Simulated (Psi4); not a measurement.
# Geometry relaxation, with input and output: CF3 (part 1 of 2)

- system: CF3, multiplicity 2, SMILES F[C](F)F
- method: B3LYP/def2-SVP, UKS, dispersion D3(BJ) (Psi4 1.11)

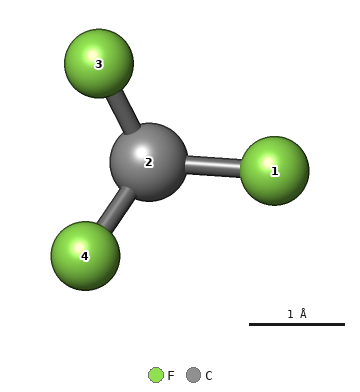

**Figure 1.** The structure as given in the input (ball-and-stick view, seen on its broad side; atoms are numbered from 1 in the order of the input). Bond lengths as drawn: C–F 1.24 to 1.35 Å.

## Key numbers

```json
{"quantity": "outcome", "value": "converged"}
{"quantity": "total energy", "value": "−337.303497 hartree"}
{"quantity": "dispersion energy", "value": "−0.002051 hartree"}
{"quantity": "basis functions", "value": "56"}
{"quantity": "⟨S²⟩", "value": "0.751"}
{"quantity": "dipole moment", "value": "0.21 D"}
{"quantity": "hardware", "value": "1 thread of Intel Xeon (Granite Rapids), 192 GiB of memory available, shared host"}
{"quantity": "wall time", "value": "92 s"}
{"quantity": "peak memory", "value": "0.73 GiB"}
```

## Input (run_ase.py)
```python
import numpy as np
from ase.calculators.psi4 import Psi4
from ase.io import read
from ase.optimize import FIRE

atoms = read('cf3.sdf')
calc = Psi4(atoms=atoms, method='b3lyp-d3bj', basis='def2-SVP', memory='1600MB', num_threads=1, charge=0, multiplicity=2, label='calc', reference='uks')
atoms.calc = calc

opt = FIRE(atoms)
done = opt.run(fmax=0.02, steps=60)
print('converged:', done)
for s, p in zip(atoms.symbols, atoms.positions):
    print(f'{s:2s} {p[0]:12.6f} {p[1]:12.6f} {p[2]:12.6f}')
```

## File cf3.sdf
```

     RDKit          3D

  4  3  0  0  0  0  0  0  0  0999 V2000
   -1.2664    0.0560    0.2950 F   0  0  0  0  0  0  0  0  0  0  0  0
   -0.0341   -0.0577   -0.2362 C   0  0  0  0  0  3  0  0  0  0  0  0
    0.6703   -0.9294    0.2858 F   0  0  0  0  0  0  0  0  0  0  0  0
    0.6286    1.0376   -0.2180 F   0  0  0  0  0  0  0  0  0  0  0  0
  2  1  1  0
  3  2  1  0
  4  2  1  0
M  RAD  1   2   2
M  END
$$$$
```

Run as:
```bash
python run_ase.py
```

## What the program printed
```
gradient() will perform analytic gradient computation.

   => Loading Basis Set <=

    Name: DEF2-SVP
    Role: ORBITAL
    Keyword: BASIS

   => B3LYP-D3(BJ): Empirical Dispersion <=

        s6 =       1.000000
        s8 =       1.988900
        a1 =       0.398100
        a2 =       4.421100

         ---------------------------------------------------------
                                   SCF
                              UKS Reference
                        1 Threads,   1525 MiB Core
         ---------------------------------------------------------

  ==> Geometry <==

    Molecular point group: c1
    Full point group: C1

    Geometry (in Angstrom), charge = 0, multiplicity = 2:

       Center              X                  Y                   Z               Mass
    ------------   -----------------  -----------------  -----------------  -----------------
         F           -1.236765663712     0.025149959251     0.234206543859    18.998403162730
         C           -0.042525304302    -0.081863564635    -0.312629105573    12.000000000000
         F            0.661906017235    -1.041183036082     0.253876716505    18.998403162730
         F            0.601719990857     1.067740726532    -0.290616703057    18.998403162730

  Running in c1 symmetry.

  Rotational constants: A =      0.36194  B =      0.36142  C =      0.18703 [cm^-1]
  Rotational constants: A =  10850.57869  B =  10835.20043  C =   5607.11354 [MHz]
  Nuclear repulsion =  124.081081451789686

  Charge       = 0
  Multiplicity = 2
  Electrons    = 33
  Nalpha       = 17
  Nbeta        = 16

  ==> Algorithm <==

  SCF Algorithm Type is DF.
  DIIS enabled.
  MOM disabled.
  Fractional occupation disabled.
  Guess Type is SAD.
  Energy threshold   = 1.00e-08
  Density threshold  = 1.00e-08
  Integral threshold = 1.00e-12

  ==> Primary Basis <==

  Basis Set: DEF2-SVP
    Blend: DEF2-SVP
    Number of shells: 24
    Number of basis functions: 56
    Number of Cartesian functions: 60
    Spherical Harmonics?: true
    Max angular momentum: 2

  ==> DFT Potential <==

   => LibXC <=

    Version 7.1.2

   => Composite Functional: B3LYP-D3BJ2B <=

    B3LYP-d3bj2b Hyb-GGA Exchange-Correlation Functional

    Deriv               =              1
    GGA                 =           TRUE
    Meta                =          FALSE

    Exchange Hybrid     =           TRUE
    MP2 Hybrid          =          FALSE

   => Exchange Functionals <=

    0.0800   Slater exchange
    0.7200         Becke 88

   => Exact (HF) Exchange <=

    0.2000               HF

   => Correlation Functionals <=

    0.1900   Vosko, Wilk & Nusair (VWN5_RPA)
    0.8100   Lee, Yang & Parr

   => LibXC Density Thresholds  <==

    XC_HYB_GGA_XC_B3LYP:  1.00E-15

   => Molecular Quadrature <=

    Radial Scheme          =       TREUTLER
    Pruning Scheme         =           NONE
    Nuclear Scheme         =       TREUTLER

    Blocking Scheme        =         OCTREE
    BS radius alpha        =              1
    Pruning alpha          =              1
    Radial Points          =             75
    Spherical Points       =            302
    Total Points           =          87079
    Total Blocks           =            704
    Max Points             =            256
    Max Functions          =             55
    Weights Tolerance      =       1.00E-15

   => Loading Basis Set <=

    Name: (DEF2-SVP AUX)
    Role: JKFIT
    Keyword: DF_BASIS_SCF

  ==> Integral Setup <==

  DFHelper Memory: AOs need 0.008 GiB; user supplied 0.993 GiB.
  SCF_SUBTYPE=INCORE selected. In-core MEM_DF algorithm will be used.
  Using in-core AOs.

  ==> MemDFJK: Density-Fitted J/K Matrices <==

    J tasked:                   Yes
    K tasked:                   Yes
    wK tasked:                   No
    Memory [MiB]:              1016
    Algorithm:                 Core
    Schwarz Cutoff:           1E-12
    Mask sparsity (%):       0.1913
    Fitting Condition:        1E-10

   => Auxiliary Basis Set <=

  Basis Set: (DEF2-SVP AUX)
    Blend: DEF2-UNIVERSAL-JKFIT
    Number of shells: 100
    Number of basis functions: 306
    Number of Cartesian functions: 368
    Spherical Harmonics?: true
    Max angular momentum: 4

  Cached 100.0% of DFT collocation blocks in 0.125 [GiB].

  Minimum eigenvalue in the overlap matrix is 2.2878037548E-02.
  Reciprocal condition number of the overlap matrix is 6.4101141890E-03.
    Using symmetric orthogonalization.

  ==> Pre-Iterations <==

  SCF Guess: Superposition of Atomic Densities via on-the-fly atomic UHF (no occupation information).

   -------------------------
    Irrep   Nso     Nmo
   -------------------------
     A         56      56
   -------------------------
    Total      56      56
   -------------------------

  ==> Iterations <==

                           Total Energy        Delta E     RMS |[F,P]|

   @DF-UKS iter SAD:  -337.10873553351661   -3.37109e+02   0.00000e+00
   @DF-UKS iter   1:  -337.25399337163373   -1.45258e-01   7.24963e-03 ADIIS/DIIS
   @DF-UKS iter   2:  -337.20550303326797    4.84903e-02   1.00485e-02 ADIIS/DIIS
   @DF-UKS iter   3:  -337.30296515857214   -9.74621e-02   6.02910e-04 ADIIS/DIIS
   @DF-UKS iter   4:  -337.30346792437399   -5.02766e-04   1.31132e-04 ADIIS/DIIS
   @DF-UKS iter   5:  -337.30349484357055   -2.69192e-05   3.12255e-05 DIIS
   @DF-UKS iter   6:  -337.30349661146636   -1.76790e-06   5.64913e-06 DIIS
   @DF-UKS iter   7:  -337.30349670389785   -9.24315e-08   2.01167e-06 DIIS
   @DF-UKS iter   8:  -337.30349670797381   -4.07596e-09   1.67704e-06 DIIS
   @DF-UKS iter   9:  -337.30349671090653   -2.93272e-09   2.50933e-07 DIIS
   @DF-UKS iter  10:  -337.30349671100697   -1.00442e-10   1.81912e-08 DIIS
   @DF-UKS iter  11:  -337.30349671100817   -1.19371e-12   3.17929e-09 DIIS
  Energy and wave function converged.

  ==> Post-Iterations <==

   Electrons on quadrature grid:
      Nalpha   =   16.9999943870 ; deviation = -5.613e-06
      Nbeta    =   15.9999945346 ; deviation = -5.465e-06
      Ntotal   =   32.9999889216 ; deviation = -1.108e-05

   @Spin Contamination Metric:   1.488241692E-03
   @S^2 Expected:                7.500000000E-01
   @S^2 Observed:                7.514882417E-01
   @S   Expected:                5.000000000E-01
   @S   Observed:                5.000000000E-01

    Orbital Energies [Eh]
    ---------------------

    Alpha Occupied:

       1A    -24.749133     2A    -24.749079     3A    -24.749060
       4A    -10.439480     5A     -1.327905     6A     -1.240476
       7A     -1.240398     8A     -0.708890     9A     -0.618997
      10A     -0.618940    11A     -0.586973    12A     -0.494777
      13A     -0.494700    14A     -0.463590    15A     -0.463527
      16A     -0.436822    17A     -0.269180

    Alpha Virtual:

      18A      0.167676    19A      0.177048    20A      0.177306
      21A      0.320163    22A      0.409707    23A      0.438572
      24A      0.438629    25A      1.035737    26A      1.035883
      27A      1.071510    28A      1.082927    29A      1.082991
      30A      1.238843    31A      1.291796    32A      1.331262
      33A      1.331499    34A      1.554380    35A      1.554421
      36A      1.665184    37A      1.689259    38A      1.689330
      39A      1.823318    40A      1.979929    41A      1.980706
      42A      2.972981    43A      3.001441    44A      3.001452
      45A      3.008074    46A      3.009706    47A      3.013414
      48A      3.013530    49A      3.151863    50A      3.152127
      51A      3.302827    52A      3.517049    53A      3.517437
      54A      3.693644    55A      3.840537    56A      3.841005

    Beta Occupied:

       1A    -24.745352     2A    -24.745302     3A    -24.745283
       4A    -10.422690     5A     -1.318388     6A     -1.232017
       7A     -1.231942     8A     -0.694130     9A     -0.610114
      10A     -0.610058    11A     -0.549181    12A     -0.485096
      13A     -0.485015    14A     -0.453360    15A     -0.453299
      16A     -0.433674

    Beta Virtual:

      17A     -0.095610    18A      0.178506    19A      0.203245
      20A      0.203504    21A      0.340396    22A      0.449041
      23A      0.449105    24A      0.451235    25A      1.040429
      26A      1.040563    27A      1.075917    28A      1.092489
      29A      1.092563    30A      1.254308    31A      1.293252
      32A      1.336943    33A      1.337190    34A      1.575727
      35A      1.575774    36A      1.701022    37A      1.701093
      38A      1.706716    39A      1.847672    40A      2.003087
      41A      2.003859    42A      2.976708    43A      3.006604
      44A      3.006614    45A      3.014244    46A      3.016387
      47A      3.019667    48A      3.019780    49A      3.164762
      50A      3.165034    51A      3.312268    52A      3.527087
      53A      3.527474    54A      3.702765    55A      3.849574
      56A      3.850042

    Final Occupation by Irrep:
              A
    DOCC [    16 ]
    SOCC [     1 ]
    NA   [    17 ]
    NB   [    16 ]

  @DF-UKS Final Energy:  -337.30349671100817

   => Energetics <=

    Nuclear Repulsion Energy =            124.0810814517896858
    One-Electron Energy =                -714.5833904849343980
    Two-Electron Energy =                 282.9205790504021252
    DFT Exchange-Correlation Energy =     -29.7197155030309297
    Empirical Dispersion Energy =          -0.0020512252346770
    VV10 Nonlocal Energy =                  0.0000000000000000
    Total Energy =                       -337.3034967110081652

  UHF NO Occupations:
  HONO-2 :   15  A 1.9999163
  HONO-1 :   16  A 1.9995457
  HONO-0 :   17  A 1.0000000
  LUNO+0 :   18  A 0.0004543
  LUNO+1 :   19  A 0.0000837
  LUNO+2 :   20  A 0.0000836
  LUNO+3 :   21  A 0.0000418

Computation Completed

Properties will be evaluated at   0.000000,   0.000000,   0.000000 [a0]

Properties computed using the SCF density matrix

 Multipole Moments:

 ------------------------------------------------------------------------------------
     Multipole            Electronic (a.u.)      Nuclear  (a.u.)        Total (a.u.)
 ------------------------------------------------------------------------------------

 L = 1.  Multiply by 2.5417464519 to convert [e a0] to [Debye]
 Dipole X            :          0.0147589           -0.0253388           -0.0105799
 Dipole Y            :          0.0284597           -0.0487786           -0.0203189
 Dipole Z            :          0.1077103           -0.1862809           -0.0785706
 Magnitude           :                                                    0.0818422

 ------------------------------------------------------------------------------------

	total time  =          2 seconds =       0.03 minutes

         ------------------------------------------------------------
                                   SCF GRAD
         ------------------------------------------------------------

  ==> Geometry <==

    Molecular point group: c1
    Full point group: C1

    Geometry (in Angstrom), charge = 0, multiplicity = 2:

       Center              X                  Y                   Z               Mass
    ------------   -----------------  -----------------  -----------------  -----------------
         F           -1.236765663712     0.025149959251     0.234206543859    18.998403162730
         C           -0.042525304302    -0.081863564635    -0.312629105573    12.000000000000
         F            0.661906017235    -1.041183036082     0.253876716505    18.998403162730
         F            0.601719990857     1.067740726532    -0.290616703057    18.998403162730

  Nuclear repulsion =  124.081081451789686

  ==> Basis Set <==

  Basis Set: DEF2-SVP
    Blend: DEF2-SVP
    Number of shells: 24
    Number of basis functions: 56
    Number of Cartesian functions: 60
    Spherical Harmonics?: true
    Max angular momentum: 2

  ==> DFJKGrad: Density-Fitted SCF Gradients <==

    Gradient:                    1
    J tasked:                  Yes
    K tasked:                  Yes
    wK tasked:                  No
    Integrals threads:           1
    Memory [MiB]:             1144
    Schwarz Cutoff:          1E-12
    Fitting Condition:       1E-10

   => Auxiliary Basis Set <=

  Basis Set: (DEF2-SVP AUX)
    Blend: DEF2-UNIVERSAL-JKFIT
    Number of shells: 100
    Number of basis functions: 306
    Number of Cartesian functions: 368
    Spherical Harmonics?: true
    Max angular momentum: 4

  ==> DFT Potential <==

   => LibXC <=

    Version 7.1.2

   => Composite Functional: B3LYP-D3BJ2B <=

    B3LYP-d3bj2b Hyb-GGA Exchange-Correlation Functional

    Deriv               =              1
    GGA                 =           TRUE
    Meta                =          FALSE

    Exchange Hybrid     =           TRUE
    MP2 Hybrid          =          FALSE

   => Exchange Functionals <=

    0.0800   Slater exchange
    0.7200         Becke 88

   => Exact (HF) Exchange <=

    0.2000               HF

   => Correlation Functionals <=

    0.1900   Vosko, Wilk & Nusair (VWN5_RPA)
    0.8100   Lee, Yang & Parr

   => LibXC Density Thresholds  <==

    XC_HYB_GGA_XC_B3LYP:  1.00E-15

   => Molecular Quadrature <=

    Radial Scheme          =       TREUTLER
    Pruning Scheme         =           NONE
    Nuclear Scheme         =       TREUTLER

    Blocking Scheme        =         OCTREE
    BS radius alpha        =              1
    Pruning alpha          =              1
    Radial Points          =             75
    Spherical Points       =            302
    Total Points           =          87079
    Total Blocks           =            704
    Max Points             =            256
    Max Functions          =             55
    Weights Tolerance      =       1.00E-15

  -Total Gradient:
     Atom            X                  Y                   Z
    ------   -----------------  -----------------  -----------------
       1        0.000228287261    -0.000003281252     0.000029698093
       2        0.000026461534     0.000083454108    -0.000001830689
       3       -0.000229336890    -0.000058425488     0.000153426540
       4       -0.000256873664     0.000019804794     0.000076224502

	total time  =          0 seconds =       0.00 minutes
```

## Standard output
```
Step     Time          Energy          fmax
FIRE:    0 17:54:40    -9178.213968        4.993858
FIRE:    1 17:54:42    -9178.441833        1.045327
FIRE:    2 17:54:45    -9178.363267        3.007650
FIRE:    3 17:54:48    -9178.399938        2.546429
FIRE:    4 17:54:51    -9178.452068        1.656800
FIRE:    5 17:54:54    -9178.486627        0.439927
FIRE:    6 17:54:57    -9178.479663        1.051794
FIRE:    7 17:54:59    -9178.481104        0.988984
FIRE:    8 17:55:02    -9178.483678        0.867680
FIRE:    9 17:55:05    -9178.486842        0.696145
FIRE:   10 17:55:07    -9178.489948        0.486104
FIRE:   11 17:55:10    -9178.492389        0.311898
FIRE:   12 17:55:13    -9178.493748        0.164847
FIRE:   13 17:55:15    -9178.493963        0.240276
FIRE:   14 17:55:18    -9178.493978        0.237763
FIRE:   15 17:55:20    -9178.494008        0.232770
FIRE:   16 17:55:23    -9178.494053        0.225367
FIRE:   17 17:55:25    -9178.494110        0.215661
FIRE:   18 17:55:28    -9178.494177        0.203802
FIRE:   19 17:55:31    -9178.494254        0.189978
FIRE:   20 17:55:33    -9178.494337        0.174422
FIRE:   21 17:55:36    -9178.494434        0.155533
FIRE:   22 17:55:39    -9178.494544        0.133102
FIRE:   23 17:55:42    -9178.494665        0.107215
FIRE:   24 17:55:44    -9178.494794        0.098660
FIRE:   25 17:55:47    -9178.494927        0.091101
FIRE:   26 17:55:49    -9178.495060        0.088600
FIRE:   27 17:55:52    -9178.495192        0.087496
```
